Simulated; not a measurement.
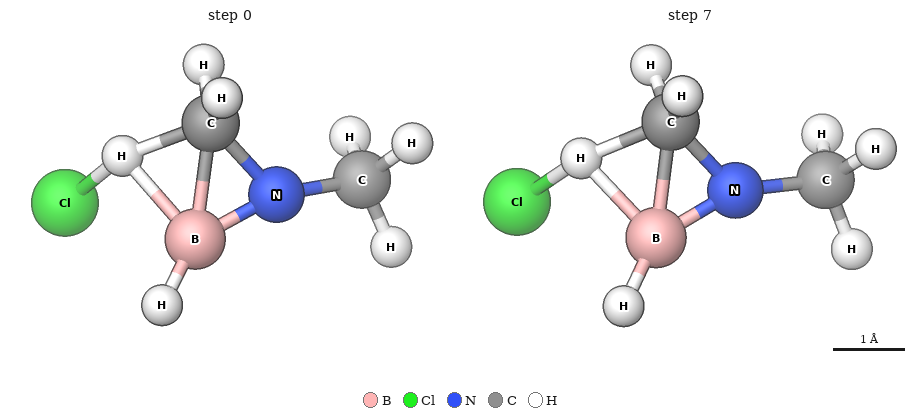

The structure of C$_{2}$H$_{7}$BClN before (left) and after (right) a constrained relaxation, at one scale.

Style: ball-and-stick. Shown at a tilt.

The reaction that was planned forms Cl2–H6, B1–C5 and breaks B1–Cl2, C5–H6 (atoms numbered from 1 in input order).

All numbers below come from RKS PBE0-D4/def2-SVP. (held fixed: the distance between atoms 2 (Cl) and 6 (H), the distance between atoms 1 (B) and 5 (C), the distance between atoms 1 (B) and 2 (Cl), the distance between atoms 5 (C) and 6 (H), counting from 1; force threshold 0.04 eV/Å; at most 150 steps)

What changed between the two?

Answer. The energy falls by 1.83 kcal/mol in 7 geometry steps. The largest force component left free by the constraints goes from 1.2 to 0.039 eV/Å. The atom that moves furthest after the best rigid fit is an H atom (0.18 Å). By element the largest moves are H 0.18 Å, Cl 0.15 Å, N 0.12 Å, B 0.06 Å, C 0.05 Å. Some distances before and after: B–H 1.612 → 1.570 Å, B–H 1.149 → 1.190 Å, C–N 1.458 → 1.445 Å, C–H 1.094 → 1.103 Å. Among the angles between lasting bonds that change: B–C–H 131.2° → 126.8°, C–N–C 126.8° → 131.1°, N–C–H 115.1° → 117.6°. The run took 7.5 s on 8 threads of Arm Neoverse V2 (shared host).
